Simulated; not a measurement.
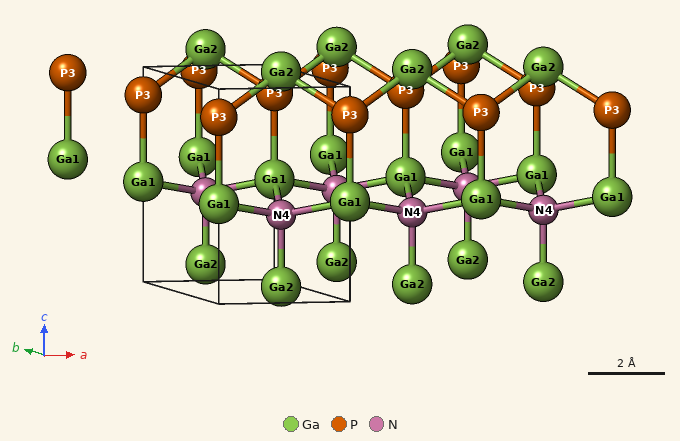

*The input geometry (ball-and-stick view of the cell of the calculation, repeated 3 × 2 × 1, seen at an oblique angle; atoms are numbered from 1 in the order of the input).*

Near neighbours in the crystal (not all of them lie inside the picture): Ga has 3 N at 2.09 Å and 1 P at 2.36 Å; Ga has 1 N at 1.95 Å and 3 P at 2.25 Å; P has 4 Ga at 2.25 to 2.36 Å; N has 4 Ga at 1.95 to 2.09 Å.

# Run report: Ga2PN, single-point calculation

System: Ga2PN (P3m1, 4 atoms in the cell).
Method: DFT PBEsol, scalar-relativistic, plane waves, PAW, no spin polarisation.

It belongs to a series of runs on one base structure; here: states by energy: transport at constant relaxation time. Figures and captions count atoms from 1; the log counts them from 0 in places.

### The program's output
```
Warning: checkpoint.read: basis.xc_grid differs: saved 2, current 1 (points along each axis for each point of the dense box; where the key is left out runs that use forces, runs that use the stress, dielectric runs by a finite field, finite-displacement phonons, runs of phonons.displacement_patterns under a GGA or a meta-GGA, phonons by method: dfpt, dielectric runs by the response, runs on support functions, runs on PAW files under a meta-GGA or a hybrid on one, runs at kind: all_electron or under a hybrid on a GGA, runs under a text's formulas of a gradient, and runs on PAW files that evaluate rPW86 or Becke's exchange or LYP's correlation can take a finer level, which can go by the root key accuracy; a number is taken as typed: the saved number, typed, holds this deck to the state's level, where the deck is accepted there); the SCF iterates at this deck's level from the saved density; a trajectory continued from that state goes on on another energy surface; basis.xc_grid: 2, typed and accepted, keeps it on the saved one
Engine: dft, x86_64-unknown-linux-gnu
Pseudopotentials: kind: paw
Pseudopotential: Ga, paw, valence charge 13, recommended cutoff 420 eV (normal), Ga.paw
Pseudopotential: P, paw, valence charge 5, recommended cutoff 420 eV (normal), P.paw
Pseudopotential: N, paw, valence charge 5, recommended cutoff 420 eV (normal), N.paw
Functional definition: PBEsol
  exchange = pbesol_x
  correlation = pbesol_c
Crystal: 4 atoms, lattice volume = 62.100 Å³
Basis set: ecut = 420 eV, 1189 PW (Γ)
Bands: 22, of which v1, the nominal top of the filled ones, is band 18 counted from 1 (17 counted from 0)
Symmetry: 6 space group operations
Space group: P3m1 (ITA 156), of the structure as read, at distance tolerance 4.0e-5 Å
k-points: 131 of 1152 (time reversal used)
Non-local potential: Ga, projectors of the file, l = 0: 2, l = 1: 2, l = 2: 3, l = 3: 1
Non-local potential: P, projectors of the file, l = 0: 2, l = 1: 2, l = 2: 2
Non-local potential: N, projectors of the file, l = 0: 2, l = 1: 2, l = 2: 1
PAW form: soft (Blöchl's): semilocal exchange-correlation on the pseudo side does not see the compensation charge
PAW frozen core: Ga, regenerated for the run's functional, and the local potential with it (the file was generated under x = pbe(κ = 0.804, μ = 0.2195149727645171), c = pbe(β = 0.06672455060314922))
PAW frozen core: P, regenerated for the run's functional, and the local potential with it (the file was generated under x = pbe(κ = 0.804, μ = 0.2195149727645171), c = pbe(β = 0.06672455060314922))
PAW frozen core: N, regenerated for the run's functional, and the local potential with it (the file was generated under x = pbe(κ = 0.804, μ = 0.2195149727645171), c = pbe(β = 0.06672455060314922))
PAW one-centre angular grid: Ga, 590 points (default); XC on 64 Gauss nodes
PAW one-centre angular grid: P, 110 points (default); XC on 64 Gauss nodes
PAW one-centre angular grid: N, 110 points (default); XC on 64 Gauss nodes
Initial density: read from a saved state, or passed on in memory by an earlier SCF of this step, an earlier step, the calling program or the single point that the run made first
Initial wavefunctions: pseudopotential atomic-orbital guess
Functional: x = pbesol(κ = 0.804, μ = 0.12345679012345678), c = pbesol(β = 0.046)
iter 1 solved again at ethr=1.02e-7 eV; its pass at ethr=3.10e-3 eV (dr2=3.69e-5 eV) is discarded
SCF iter   1: F=—  HF=-8605.822652 eV  |F-HF|=—  |Δ(HF+E_count)|=         —  Δρ=4.50e-7  dr2=1.72e-10  ethr=1.02e-7  ⟨swp⟩=4.4  Hψ=21741  notcnv=0
eigensolver tolerance schedule: the retry pair's looser diagonalisation over-reported the residual by 214109.16 of it (diagonalisation noise at an unbounded share of the residual, at the tolerance the schedule requests for it); recorded, not acted on — ethr = c·dr2/N_el stays at c = 1.0e-1
preconditioner: auto → Kerker (q_TF=auto, 2.491 Å⁻¹)  [metal: Δε(μ)=0.019 eV  Ē_g=14.703 eV  σ=0.150 eV  W_gap=0.03  n_scr=22 (ndim 8)  ℏωp=28.3 eV  f_vac=0.009  D(μ)=0.30/eV (n_scr^D=0)]
SCF iter   2: F=-8605.822652 eV  HF=-8605.822652 eV  |F-HF|=1.46e-11  |Δ(HF+E_count)|=   1.20e-7  Δρ=1.64e-7  dr2=1.04e-11  ethr=1.00e-12  ⟨swp⟩=8.7  Hψ=13415  notcnv=0
SCF 1 converged in 2 iterations: F = -8605.822652 eV  dr2 = 1.04e-11
  greatest PAW one-centre occupation: 0.995 electrons in one spin orbital (limit 2), on the Ga atom at site 0 (counted from 0), in its partial waves of l = 2
NSCF: frozen V_eff on 8 k-points
SCF converged after 2 iterations
Free energy (F): -8605.822652 eV
Harris-Foulkes:  -8605.822652 eV  (|F-HF|=1.46e-11)
Internal energy: -8605.799561 eV  (E = F + TS)
E sigma→0 (E₀):  -8605.811106 eV
Entropy (-TS):   -0.023091 eV (-5.773 meV/atom)
Fermi energy:    9.175238 eV
--- Per-component energies (eV) ---
  E_band       = -77.937463
  E_kinetic    = 431.135621
  E_local      = -4299.767810  (includes V_loc(G=0)·N_el)
  E_nonlocal   = 935.598985
  E_hartree    = 1981.310676
  E_xc         = -257.254845
  E_vxc        = -252.654653  (∫ρ·V_xc dr)
  E_paw        = -4578.816403  (= ΣΔE_a)
  E_vpaw       = -854.870733  (= ΣTr[D̂ρ^β])
  E_aug_tail   = -0.000144  (compensation charges beyond the density's cutoff)
  E_ewald      = -2819.805792
  E_core_change = 1.800151  (= ΣΔE_core)
  E_smearing   = -0.023091  (= −TS)
  E_closure    = -0.000000  (closes the sum)
  Σ components = -8605.822652   (vs F -8605.822652, Δ=0.00e0)
--- Band table (eV; the first three rows and the last of 131) ---
  k-point 0: bands = ["-7.2982", "-6.2997", "-6.2997", "-6.2553", "-6.2011", "-6.2011", "-5.8189", "-5.8189", "-5.6646", "-5.6646", "-5.6295", "-3.1047", "1.1465", "6.3195", "6.3195", "7.5847", "7.9656", "9.3011", "9.3011", "12.9409", "14.0088", "14.0088"]
  k-point 1: bands = ["-7.2931", "-6.2997", "-6.2997", "-6.2465", "-6.2013", "-6.2013", "-5.8188", "-5.8188", "-5.6647", "-5.6647", "-5.6121", "-3.2262", "1.3800", "6.3289", "6.3289", "6.8860", "8.5489", "9.2806", "9.2806", "13.0173", "14.0355", "14.0355"]
  k-point 2: bands = ["-7.2810", "-6.2997", "-6.2997", "-6.2254", "-6.2015", "-6.2015", "-5.8184", "-5.8184", "-5.6649", "-5.6649", "-5.5623", "-3.5021", "1.9955", "5.9388", "6.3529", "6.3529", "9.1617", "9.2310", "9.2310", "13.0976", "13.5746", "14.1155"]
  k-point 130: bands = ["-7.1375", "-6.3227", "-6.2691", "-6.2252", "-6.1755", "-5.9533", "-5.8525", "-5.7699", "-5.6937", "-5.6930", "-4.3495", "-0.8497", "1.4841", "1.8771", "3.6086", "4.5238", "5.9308", "6.9542", "11.4132", "12.0944", "12.4642", "13.9242"]
```

This output came from the following input.

### The input
```yaml
crystal:
  lattice:
    - [3.5022129831, 0.0, 0.0]
    - [-1.7511064916, 3.0330054128, 0.0]
    - [0.0, 0.0, 5.846194598]
  atoms:
    - { symbol: Ga, position: [0.0, 0.0, 0.4657255348] }
    - { symbol: Ga, position: [0.6666666667, 0.3333333333, 0.0394808964] }
    - { symbol: P, position: [0.0, 0.0, 0.8690177587] }
    - { symbol: "N", position: [0.6666666667, 0.3333333333, 0.3737758103] }
basis:
  ecutwfc: 420
kpoints:
  mp_grid: { grid: [12, 12, 8] }
hamiltonian:
  xc: pbesol
scf:
  occupations: { method: fermi_dirac, width: 0.15 }
output:
  eigenvalues: true
  states_by_energy: {}
checkpoint:
  read: start.run
  write: ck
  compress: false
  write_wavefunctions: false
  write_every: 100000
```

Command:
```bash
dft run input.yaml --threads 2 --pin off --max-ram 7168MiB --backend cpu --events-out ev --progress --plain --runs-dir out
```

### Results in brief

```csv
quantity,value
outcome,converged
space group (tolerance 0.01 Å),P3m1 (156)
electrons treated,36
free energy,−8605.8227 eV
Fermi energy,9.175 eV
gap on the k-point mesh,none (metallic)
hardware,"2 threads of Intel Xeon @ 2.70GHz, 189 GiB of memory available, shared host"
wall time,3.8 min (CPU time 6.7 min)
peak memory,1.2 GiB
```

Results for this metal are sensitive to the k-point mesh.
